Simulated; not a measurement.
**Nudged elastic band of C₂H₃NO**

The run: nudged elastic band of C₂H₃NO. Method and program: RKS B3LYP-D4/STO-3G.

It belongs to a series of runs on one base structure; here: band between the two ends. Figures and captions count atoms from 1; the log counts them from 0 in places.

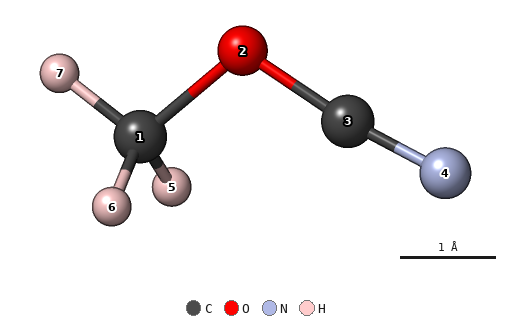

*The structure as given in the input (ball-and-stick view, seen at a tilt; atoms are numbered from 1 in the order of the input).*

Bond lengths as drawn: C–H 1.11 Å, C–N 1.21 Å and C–O 1.37 to 1.50 Å.

### Input
```yaml
crystal:
  periodic: [false, false, false]
  atoms:
    - { symbol: C, position_ang: [-0.323293, 0.727824, -0.305166] }
    - { symbol: O, position_ang: [0.958029, -0.025701, -0.124511] }
    - { symbol: C, position_ang: [0.696767, -1.234675, 0.471282] }
    - { symbol: "N", position_ang: [0.591814, -2.318448, 0.988553] }
    - { symbol: H, position_ang: [-1.021983, 0.171833, -0.962394] }
    - { symbol: H, position_ang: [-0.80649, 0.930109, 0.671991] }
    - { symbol: H, position_ang: [-0.033644, 1.680958, -0.785555] }
basis:
  gaussian: { orbitals: STO-3G }
hamiltonian:
  xc: b3lyp
  dispersion: d4
neb:
  order_check: false
  images: 5
  f_tol: 0.05
  max_iterations: 60
  final_atoms:
    - { symbol: C, position_ang: [-0.40085286, 0.66872253, -0.34566465] }
    - { symbol: O, position_ang: [0.01161437, -0.74438122, -0.62037216] }
    - { symbol: C, position_ang: [0.68792304, -1.24140385, 0.46625223] }
    - { symbol: "N", position_ang: [1.29373434, -1.7838165, 1.35622955] }
    - { symbol: H, position_ang: [-0.93135899, 0.99827852, -1.2585384] }
    - { symbol: H, position_ang: [-1.08351751, 0.72074405, 0.52642708] }
    - { symbol: H, position_ang: [0.48365761, 1.31375649, -0.17013366] }
  initial_path:
    images:
      - { positions_ang: [[-0.323293, 0.727824, -0.305166], [0.958029, -0.025701, -0.124511], [0.696767, -1.234675, 0.471282], [0.591814, -2.318448, 0.988553], [-1.021983, 0.171833, -0.962394], [-0.80649, 0.930109, 0.671991], [-0.033644, 1.680958, -0.785555]] }
      - { positions_ang: [[-0.3203341, 0.71079284, -0.24492066], [0.83449632, 0.02123736, 0.15413522], [0.69162403, -1.21341867, 0.44816255], [0.66514191, -2.30993096, 0.74030282], [-1.04675433, 0.10196367, -0.80981823], [-0.81359228, 1.14870032, 0.5406651], [0.05061845, 1.47255544, -0.87432679]] }
      - { positions_ang: [[-0.31737519, 0.69376167, -0.18467533], [0.71096365, 0.06817571, 0.43278143], [0.68648107, -1.19216235, 0.42504309], [0.73846982, -2.30141391, 0.49205264], [-1.07152566, 0.03209434, -0.65724247], [-0.82069457, 1.36729165, 0.4093392], [0.13488089, 1.26415289, -0.96309857]] }
      - { positions_ang: [[-0.31441629, 0.67673051, -0.12442999], [0.58743097, 0.11511407, 0.71142765], [0.6813381, -1.17090602, 0.40192364], [0.81179772, -2.29289687, 0.24380246], [-1.09629699, -0.03777499, -0.5046667], [-0.82779685, 1.58588297, 0.2780133], [0.21914334, 1.05575033, -1.05187036]] }
      - { positions_ang: [[-0.34322848, 0.67406118, -0.19817488], [0.3954921, -0.17138436, 0.26749438], [0.68353308, -1.1944053, 0.4233665], [0.97244326, -2.12320341, 0.61461149], [-1.04131766, 0.30757618, -0.75595727], [-0.91303707, 1.29750333, 0.36081789], [0.30731476, 1.14175238, -0.75795812]] }
      - { positions_ang: [[-0.37204067, 0.67139185, -0.27191977], [0.20355323, -0.45788279, -0.17643889], [0.68572806, -1.21790458, 0.44480937], [1.1330888, -1.95350996, 0.98542052], [-0.98633832, 0.65292735, -1.00724783], [-0.99827729, 1.00912369, 0.44362249], [0.39548618, 1.22775444, -0.46404589]] }
      - { positions_ang: [[-0.40085286, 0.66872253, -0.34566465], [0.01161437, -0.74438122, -0.62037216], [0.68792304, -1.24140385, 0.46625223], [1.29373434, -1.7838165, 1.35622955], [-0.93135899, 0.99827852, -1.2585384], [-1.08351751, 0.72074405, 0.52642708], [0.48365761, 1.31375649, -0.17013366]] }
```

Hardware: 1 thread of Intel Xeon (Granite Rapids), 128 GiB of memory available, shared host.

Run as:
```bash
dft run input.yaml --threads 1 --pin off --max-ram 2048MiB --backend cpu --events-out ev --progress --plain --runs-dir out
```

### What the program printed
```
Engine: dft, x86_64-unknown-linux-gnu
Functional definition: B3LYP
  parameter a0 = 0.2
  parameter ax = 0.72
  parameter ac = 0.81
  exchange = (1 - a0 - ax)*slater_x + ax*b88_x + a0*exact_x
  correlation = (1 - ac)*vwn_rpa_c + ac*lyp_c
350 factors; integrals over basis functions are off by at most 1.1e-5 eV
mean field evaluation 1: about -5579.9498 eV, gradient 4.0e1 eV
mean field evaluation 2: about -5550.1323 eV, gradient 1.1e2 eV
mean field evaluation 4: about -5584.4403 eV, gradient 4.8e0 eV
mean field evaluation 8: about -5584.4342 eV, gradient 3.4e-2 eV
mean field -5584.43417558 eV, -205.2241706872 hartree, gradient 5.5e-5 eV, S^2 0.000000; 0 other end points of the search recorded, 0 dependent functions left out
the calculation of the forces begins
reference -5584.43431960 eV, -205.2241759798 hartree; 15, 15 occupied and 8, 8 virtual orbitals, 350 factors
351 factors; integrals over basis functions are off by at most 1.6e-5 eV
mean field evaluation 16: about -5584.4121 eV, gradient 5.9e0 eV
mean field -5584.43415750 eV, -205.2241700227 hartree, gradient 5.6e-5 eV, S^2 0.000000; 0 other end points of the search recorded, 0 dependent functions left out
[... from here on the field's lines of each further geometry are left out, up to the last ...]
NEB iter   1: max|band force component| = 4.463e1 eV/Å  barrier→ = 11.4491 eV  barrier← = 11.4491 eV  Δτ_max = 0.1974 Å  (147 SCF iters)
NEB iter   2: max|band force component| = 8.082e0 eV/Å  barrier→ = 3.4270 eV  barrier← = 3.4270 eV  Δτ_max = 0.1939 Å  (141 SCF iters)
NEB iter   3: max|band force component| = 3.715e0 eV/Å  barrier→ = 1.6157 eV  barrier← = 1.6157 eV  Δτ_max = 0.1916 Å  (131 SCF iters)
NEB iter   4: max|band force component| = 2.169e0 eV/Å  barrier→ = 1.3553 eV  barrier← = 1.3553 eV  Δτ_max = 0.1991 Å  (141 SCF iters)
NEB iter   5: max|band force component| = 2.474e0 eV/Å  barrier→ = 0.7623 eV  barrier← = 0.7623 eV  Δτ_max = 0.2000 Å  (144 SCF iters)
NEB iter   6: max|band force component| = 1.779e0 eV/Å  barrier→ = 0.4102 eV  barrier← = 0.4102 eV  Δτ_max = 0.1985 Å  (144 SCF iters)
NEB iter   7: max|band force component| = 2.182e0 eV/Å  barrier→ = 0.2935 eV  barrier← = 0.2935 eV  Δτ_max = 0.1000 Å  (151 SCF iters)
NEB iter   8: max|band force component| = 1.991e0 eV/Å  barrier→ = 0.2426 eV  barrier← = 0.2426 eV  Δτ_max = 0.1029 Å  (130 SCF iters)
NEB iter   9: max|band force component| = 1.795e0 eV/Å  barrier→ = 0.1878 eV  barrier← = 0.1878 eV  Δτ_max = 0.1940 Å  (130 SCF iters)
NEB iter  10: max|band force component| = 3.020e0 eV/Å  barrier→ = 0.5269 eV  barrier← = 0.5269 eV  Δτ_max = 0.1026 Å  (139 SCF iters)
NEB iter  11: max|band force component| = 1.414e0 eV/Å  barrier→ = 0.2062 eV  barrier← = 0.2062 eV  Δτ_max = 0.1974 Å  (136 SCF iters)
NEB iter  12: max|band force component| = 9.528e-1 eV/Å  barrier→ = 0.1243 eV  barrier← = 0.1243 eV  Δτ_max = 0.0720 Å  (133 SCF iters)
NEB iter  13: max|band force component| = 4.061e-1 eV/Å  barrier→ = 0.0856 eV  barrier← = 0.0856 eV  CI = image 3  Δτ_max = 0.0888 Å  (133 SCF iters)
NEB iter  14: max|band force component| = 4.581e-1 eV/Å  barrier→ = 0.0652 eV  barrier← = 0.0652 eV  CI = image 3  Δτ_max = 0.0457 Å  (126 SCF iters)
NEB iter  15: max|band force component| = 6.213e-2 eV/Å  barrier→ = 0.0637 eV  barrier← = 0.0637 eV  CI = image 3  Δτ_max = 0.0246 Å  (129 SCF iters)
NEB iter  16: max|band force component| = 7.134e-2 eV/Å  barrier→ = 0.0637 eV  barrier← = 0.0637 eV  CI = image 3  Δτ_max = 0.0076 Å  (126 SCF iters)
the calculation of the forces begins
reference -5584.41944219 eV, -205.2236292450 hartree; 15, 15 occupied and 8, 8 virtual orbitals, 350 factors
350 factors; integrals over basis functions are off by at most 2.6e-5 eV
mean field evaluation 736: about -5584.3709 eV, gradient 5.4e-5 eV
mean field -5584.37087051 eV, -205.2218442688 hartree, gradient 1.8e-5 eV, S^2 0.000000; 1 other end points of the search recorded, 0 dependent functions left out
the calculation of the forces begins
reference -5584.37101251 eV, -205.2218494872 hartree; 15, 15 occupied and 8, 8 virtual orbitals, 350 factors
NEB iter  17: max|band force component| = 1.948e-2 eV/Å  barrier→ = 0.0636 eV  barrier← = 0.0636 eV  CI = image 3  Δτ_max = 0.0000 Å  (226 SCF iters)
```

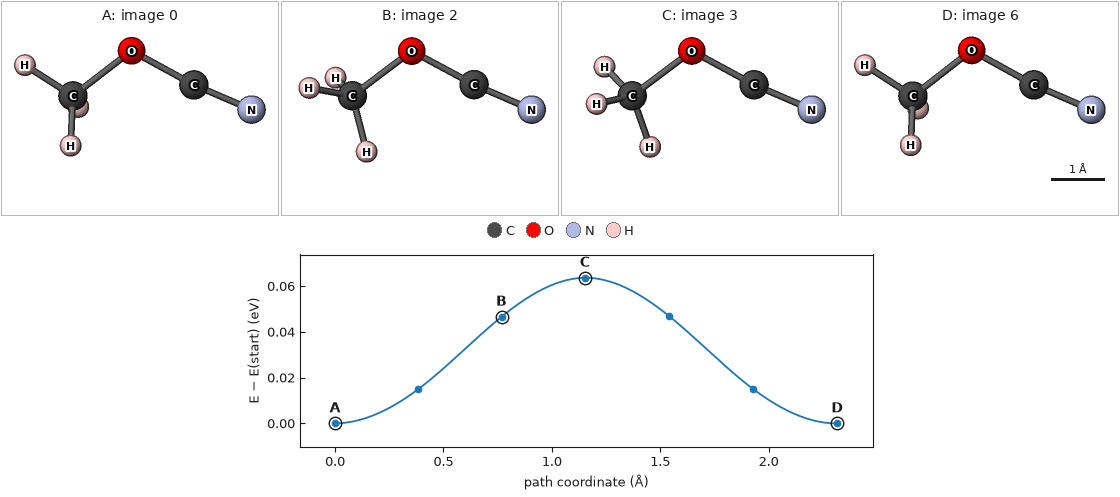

*Images of the last band (counted from 0; ball-and-stick, seen at a tilt) above the energy along the path; the line is a cubic interpolation that uses the forces.*

The highest image is number 3, 0.064 eV above the start and 0.064 eV above the end (the climbing image); start and end have the same energy. The path is 2.32 Å long. The band converged in 17 iterations.

```
Total energy: -5584.51240583 eV, -205.2270455958 hartree
Atom 0 at    -0.381740     0.696276    -0.326741 Å, force    -0.004290    -0.001933    -0.001552 eV/Å
Atom 1 at     0.515595    -0.458322    -0.674579 Å, force     0.004516    -0.002129    -0.005583 eV/Å
Atom 2 at     0.730544    -1.246159     0.423266 Å, force    -0.002979     0.013172     0.007843 eV/Å
Atom 3 at     0.989530    -2.007199     1.322232 Å, force     0.002010    -0.009850    -0.001279 eV/Å
Atom 4 at    -1.278418     0.630799    -0.974933 Å, force    -0.001245     0.001927     0.000839 eV/Å
Atom 5 at    -0.685484     0.686356     0.736726 Å, force     0.000995     0.000833    -0.000108 eV/Å
Atom 6 at     0.171173     1.630148    -0.551771 Å, force     0.000993    -0.002020    -0.000160 eV/Å
Dipole moment:    -0.331895     0.600672    -0.275199 e Å
this run last wrote the band of iteration 17 to [file]
```

### The last band as extended XYZ (Å, eV, eV/Å)
```
7
Properties=species:S:1:pos:R:3:forces:R:3 image=0 energy=-5584.57591
C    -0.3233    0.7278   -0.3052   -0.0032  -0.0030   0.0018
O     0.9580   -0.0257   -0.1245    0.0013   0.0033  -0.0020
C     0.6968   -1.2347    0.4713    0.0030   0.0039  -0.0016
N     0.5918   -2.3184    0.9886   -0.0034  -0.0052   0.0025
H    -1.0220    0.1718   -0.9624   -0.0004  -0.0019  -0.0005
H    -0.8065    0.9301    0.6720   -0.0002  -0.0008   0.0019
H    -0.0336    1.6810   -0.7856    0.0028   0.0039  -0.0023
7
Properties=species:S:1:pos:R:3:forces:R:3 image=1 energy=-5584.56092
C    -0.3298    0.7175   -0.3277    0.0040   0.0022   0.0021
O     0.9116   -0.1212   -0.2928    0.0143   0.0207   0.0289
C     0.6958   -1.2387    0.4730   -0.0009   0.0011  -0.0019
N     0.6366   -2.2378    1.1451   -0.0150  -0.0175  -0.0248
H    -1.0524    0.3097   -1.0641    0.0031  -0.0295   0.0157
H    -0.8058    0.7809    0.6703    0.0072   0.0227   0.0065
H     0.0054    1.7215   -0.6495   -0.0126   0.0002  -0.0265
7
Properties=species:S:1:pos:R:3:forces:R:3 image=2 energy=-5584.52928
C    -0.3457    0.7091   -0.3373    0.0017   0.0036   0.0013
O     0.7900   -0.2613   -0.4861    0.0285   0.0228   0.0216
C     0.7016   -1.2461    0.4614   -0.0029   0.0012   0.0012
N     0.7468   -2.1422    1.2671   -0.0222  -0.0221  -0.0199
H    -1.1293    0.4740   -1.0864   -0.0016  -0.0317   0.0143
H    -0.7804    0.6879    0.6801    0.0146   0.0184   0.0085
H     0.0782    1.7105   -0.5447   -0.0181   0.0078  -0.0270
7
Properties=species:S:1:pos:R:3:forces:R:3 image=3 energy=-5584.51226
C    -0.3817    0.6963   -0.3267   -0.0043  -0.0019  -0.0016
O     0.5156   -0.4583   -0.6746    0.0045  -0.0021  -0.0056
C     0.7305   -1.2462    0.4233   -0.0030   0.0132   0.0078
N     0.9895   -2.0072    1.3222    0.0020  -0.0098  -0.0013
H    -1.2784    0.6308   -0.9749   -0.0012   0.0019   0.0008
H    -0.6855    0.6864    0.7367    0.0010   0.0008  -0.0001
H     0.1712    1.6301   -0.5518    0.0010  -0.0020  -0.0002
7
Properties=species:S:1:pos:R:3:forces:R:3 image=4 energy=-5584.52896
C    -0.3858    0.6862   -0.3407   -0.0145  -0.0019  -0.0082
O     0.3684   -0.5639   -0.6898   -0.0314  -0.0182  -0.0060
C     0.7289   -1.2347    0.4482    0.0063  -0.0149   0.0059
N     1.0702   -1.9297    1.3727    0.0298   0.0247   0.0038
H    -1.1856    0.7826   -1.1002    0.0089   0.0332  -0.0135
H    -0.8321    0.6337    0.6705   -0.0195  -0.0049  -0.0075
H     0.2973    1.5576   -0.4066    0.0204  -0.0180   0.0256
7
Properties=species:S:1:pos:R:3:forces:R:3 image=5 energy=-5584.56088
C    -0.3884    0.6808   -0.3414   -0.0023   0.0026  -0.0063
O     0.1309   -0.6865   -0.6663   -0.0262  -0.0116   0.0030
C     0.6997   -1.2450    0.4501   -0.0177  -0.0137   0.0004
N     1.1907   -1.8551    1.3667    0.0406   0.0222  -0.0023
H    -1.1069    0.9191   -1.1481    0.0113   0.0197  -0.0110
H    -0.9028    0.6977    0.6395   -0.0225   0.0020  -0.0097
H     0.4381    1.4208   -0.3462    0.0167  -0.0212   0.0258
7
Properties=species:S:1:pos:R:3:forces:R:3 image=6 energy=-5584.57591
C    -0.4009    0.6687   -0.3457    0.0003  -0.0011   0.0000
O     0.0116   -0.7444   -0.6204    0.0008  -0.0010   0.0002
C     0.6879   -1.2414    0.4663   -0.0002   0.0009  -0.0003
N     1.2937   -1.7838    1.3562   -0.0010   0.0002  -0.0006
H    -0.9314    0.9983   -1.2585   -0.0003  -0.0001  -0.0004
H    -1.0835    0.7207    0.5264   -0.0002   0.0000   0.0012
H     0.4837    1.3138   -0.1701    0.0006   0.0011  -0.0001
```

### Summary

```csv
quantity,value
outcome,converged
"highest image above the start",0.064 eV
"highest image above the end",0.064 eV
wall time,55 s
peak memory,0.1 GiB
```

### Notes

Whether the highest image is a saddle point, and of what order, was not checked.
